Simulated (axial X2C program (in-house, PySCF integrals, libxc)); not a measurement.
## MoH⁻: relativistic diatomic calculation

MoH⁻, single determinant with Ω = 3 (not the lowest found). The distance is the PBE0 minimum at charge −1. Computed at this level: expectation values, HF and Kohn-Sham, two-component X2C with atomic mean-field Coulomb and Gaunt terms, Mo dyall-acv3z, H dyall-av3z (cores contracted) (axial X2C program (in-house, PySCF integrals, libxc)).

### The input
```
{"zs": [42, 1], "q": -1, "bas": ["dyall-acv3z", "dyall-av3z"], "r0": 1.7, "levels": ["PBE0", "HF", "TPSSh", "BHandHLYP", "LDA"], "nst": 3}
```

The line is the task of a batch: nuclear charges, charge, bases, the levels to run, a first guess of the distance and further settings. This report covers the levels named above. The log is that of the reference distance.

The run was one of a batch that the task file lists, launched with:
```bash
python <driver script> task.json out
```

### Output
```
two-component X2C + atomic mean field  PBE0
basis functions 189  fitting functions 859  grid points 5070
iter        total energy     max residual
   1      -4042.700313540     5.42e+00
   2      -4046.940108678     8.28e-02
   3      -4042.582064235     4.33e-01
   4      -4046.999940986     5.51e-02
   5      -4047.081905361     1.53e-02
   6      -4047.074282882     2.94e-02
   7      -4047.090373147     5.79e-03
   8      -4047.091087394     1.04e-03
   9      -4047.091146129     3.99e-04
  10      -4047.091154973     1.51e-04
  11      -4047.091156701     1.82e-05
  12      -4047.091156970     1.04e-05
  13      -4047.091157041     1.10e-05
  14      -4047.091157063     3.78e-06
  15      -4047.091157071     7.98e-07
  16      -4047.091157071     2.62e-07
converged
one-electron -5613.56629307  Coulomb 1680.59496968  exact exchange -30.75577208  xc functional -94.19467601  nuclear repulsion 12.72934872  atomic mean-field constant -1.89873431
```

### Expectation values by level of theory

| quantity | PBE0 | HF | TPSSh | BHandHLYP | LDA |
| --- | --- | --- | --- | --- | --- |
| effective field for an electron dipole moment (GV/cm) | −0.982 | 0.194 | −1.24 | −0.913 | −1.43 |
| field gradient at the first nucleus (a.u.) | −2.09 | −2.49 | −2.01 | −2.17 | −2.05 |
| field gradient at the second nucleus (a.u.) | 0.0920 | 0.101 | 0.0938 | 0.0951 | 0.0884 |
| A∥/gI, first nucleus (MHz) | 319 | 113 | 321 | 273 | 412 |
| A∥/gI, second nucleus (MHz) | −1.48 | −5.28 | 0.0363 | −1.00 | 0.569 |

Each column comes from one determinant with 2 or more unpaired spinors, which can mix states, in a basis with contracted cores. The levels disagree widely: the effective field runs from −1.43 to 0.194 GV/cm and A∥/gI at the first nucleus runs from 113 to 412 MHz. They may not all have settled in the same state, and these values aren't reliable properties of the molecule.

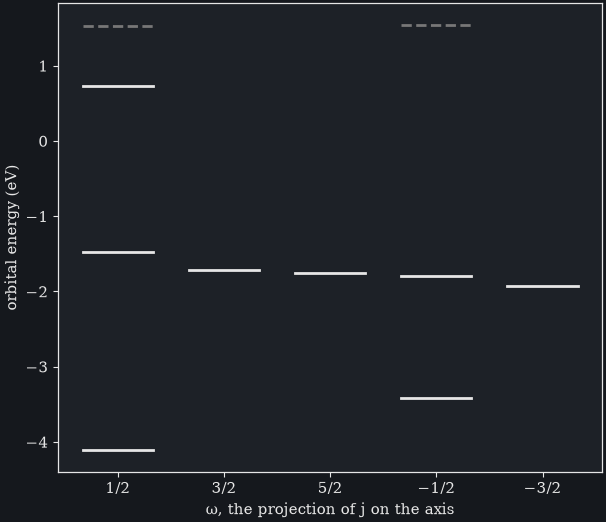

*Orbital energies (PBE0) near the frontier at 1.75 Å, filled (solid) and empty (dashed).*

The highest filled spinor (1/2; 68 % Mo p, 15 % Mo s) lies at 0.74 eV, the lowest empty one (1/2; 79 % Mo p, 16 % Mo s) at 1.53 eV. A filled level above zero is held only by the finite basis .

### Summary

- outcome: converged; the levels of theory disagree widely; a filled level lies above zero
- hardware: 1 thread of Arm Neoverse V2, 24 GiB of memory available, shared host
- wall time: 3 s
- peak memory: 0.33 GiB

### Notes

The highest filled level (PBE0, up to 0.74 eV) lies above zero. That is common for anions, where the functional's self-interaction leaves the outer electrons unbound; only the finite basis holds them, so such levels depend on it.
